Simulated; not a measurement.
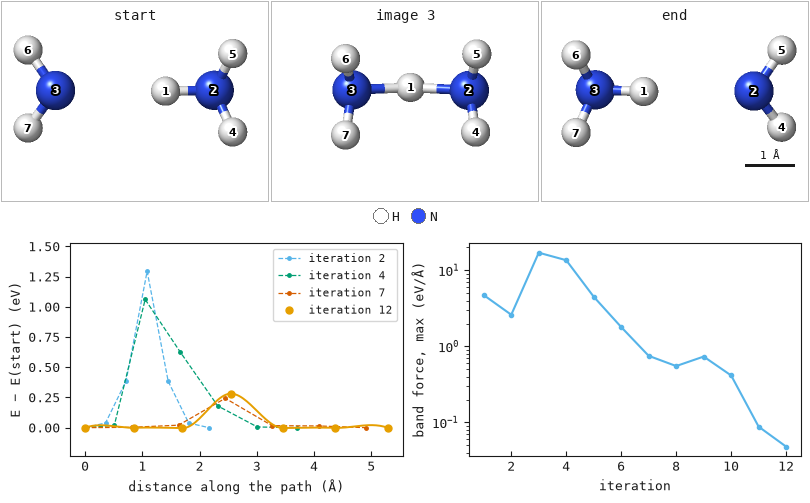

A search for the minimum-energy path of N$_{2}$H$_{5}$ (multiplicity 2), made up of NH3 and NH₂ by the nudged elastic band. Images are numbered from 0 (start) to 6 (end). The plot follows the band through its iterations. A ball-and-stick model, seen face on.

The calculation used UKS PBE0-D4/def2-SVP.

Input file:
```yaml
crystal:
  periodic: [false, false, false]
  atoms:
    - {symbol: H, position_ang: [0.049343, 0.069143, -0.592441]}
    - {symbol: N, position_ang: [-0.126882, 0.308819, -1.564576]}
    - {symbol: N, position_ang: [-0.002365, -0.259487, 1.653346]}
    - {symbol: H, position_ang: [-0.068567, -0.549581, -2.098790]}
    - {symbol: H, position_ang: [0.640332, 0.894444, -1.871284]}
    - {symbol: H, position_ang: [0.108007, 0.484669, 2.350544]}
    - {symbol: H, position_ang: [-0.599969, -0.948007, 2.123301]}
basis:
  gaussian: {orbitals: def2-SVP}
magnetization: {spin_polarized: true, initial_magnetization: 1}
hamiltonian: {xc: pbe0, dispersion: d4}
neb:
  images: 5
  climbing: true
  max_iterations: 40
  initial_path: idpp
  final_atoms:
    - {symbol: H, position_ang: [-0.101026, -0.043684, 0.588612]}
    - {symbol: N, position_ang: [0.416982, 0.052185, -1.620653]}
    - {symbol: N, position_ang: [-0.520311, 0.015067, 1.512813]}
    - {symbol: H, position_ang: [-0.034969, -0.519031, -2.342854]}
    - {symbol: H, position_ang: [0.684014, 0.908547, -2.118073]}
    - {symbol: H, position_ang: [0.131312, 0.515712, 2.104696]}
    - {symbol: H, position_ang: [-0.576104, -0.928797, 1.875559]}
```

Command:
```bash
dft run in.yaml --threads 2 --pin off --events-out ev --progress --plain --max-ram 4352MiB
```

### Did the band converge, and can the barrier be trusted?

The run is converged, with reservations. The band converged in 12 iterations. The largest component of the band force went from 4.7 to 0.048 eV/Å. The climbing image converged on the top of the path. The largest force component is 0.43 eV/Å at the start and 0.46 eV/Å at the end; unless such forces sit on atoms held in place, that end is no minimum, and the barrier measured from it can be far off. The first iteration put the highest image at 2.484 eV. The barrier is about 0.282 eV in both directions, with image 3 at the top; the ends have the same energy.

Limits of the set-up: the start holds two separate molecules, 2.3 Å apart at their closest, whose relative position is a soft coordinate.

Time and hardware: the run behind this (7 atoms in its input) needed 67 s on 2 threads of Arm Neoverse V2. The host was shared, and the program was a development build.
